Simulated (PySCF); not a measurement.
Input file:

```
{"job": {"xc": "PBE0", "basis": "6-31G*", "kind": "nmr", "pop": true}, "charge": 0, "multiplicity": 1}
Cl     0.157870    -3.288472    -0.283815
Si     0.252306    -1.362777    -0.933801
Cl     0.752228    -1.379874    -2.906140
C     -1.430317    -0.532698    -0.711035
C     -2.274411    -0.895478     0.336950
C     -3.490841    -0.264528     0.522013
C     -3.886531     0.746023    -0.338074
C     -3.059063     1.120595    -1.383297
C     -1.843117     0.487955    -1.565558
C      1.596211    -0.447247     0.036958
C      1.293559     0.684439     0.790881
C      2.277502     1.351181     1.497954
C      3.585155     0.897577     1.463795
C      3.903379    -0.225989     0.719372
C      2.917589    -0.890342     0.013793
H     -1.974440    -1.684183     1.011173
H     -4.132220    -0.562015     1.338739
H     -4.836974     1.238860    -0.195199
H     -3.362330     1.907396    -2.058472
H     -1.204592     0.784974    -2.384497
H      0.274808     1.044055     0.821422
H      2.023366     2.227108     2.076786
H      4.354250     1.418223     2.015141
H      4.921833    -0.584462     0.688835
H      3.173846    -1.766176    -0.564790
```

Command:

```sh
OMP_NUM_THREADS=1 python ens_run.py task.json out
```

Geometry: GFN2-xTB.

Level of theory: PBE0/6-31G*, SCF density, gas phase, non-relativistic in PySCF.

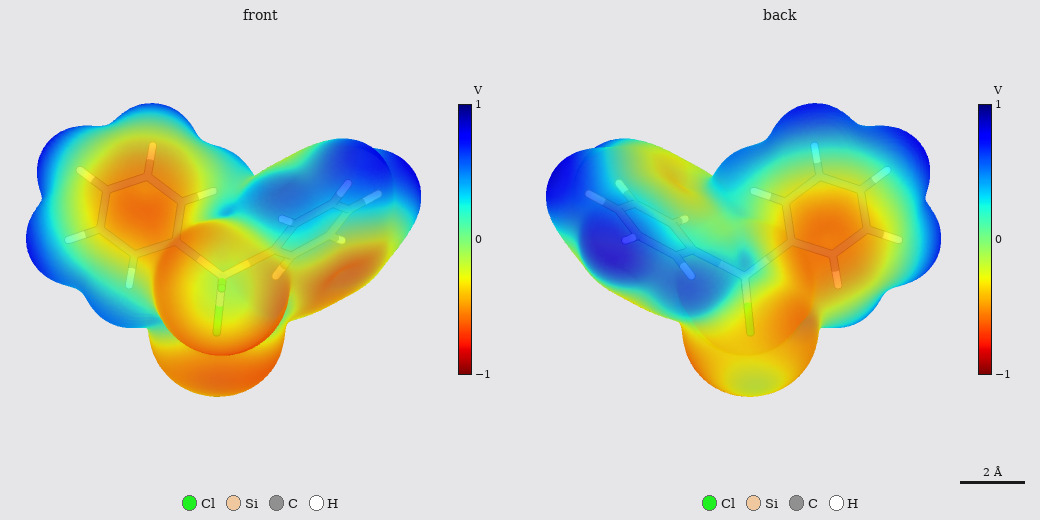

C₁₂H₁₀Cl₂Si. The electrostatic potential painted on the density surface at 0.001 e/bohr³, seen from the front and from behind; the colour scale runs from red (negative) to blue (positive).

Which sites attract a positive test charge, and which a negative one?

Answer. A positive charge is drawn to the negative regions and a negative charge to the positive ones. The most negative region (about −0.6 V) lies over Cl1 and Cl3, the most positive (about +0.8 V) over the H atoms.

The PBE0/6-31G* NMR shielding run behind this (25 atoms in its input) took 80 s on one thread of Intel Xeon 6975P-C, with a peak memory of 1.2 GiB. The host was shared with other jobs, which can slow a run.
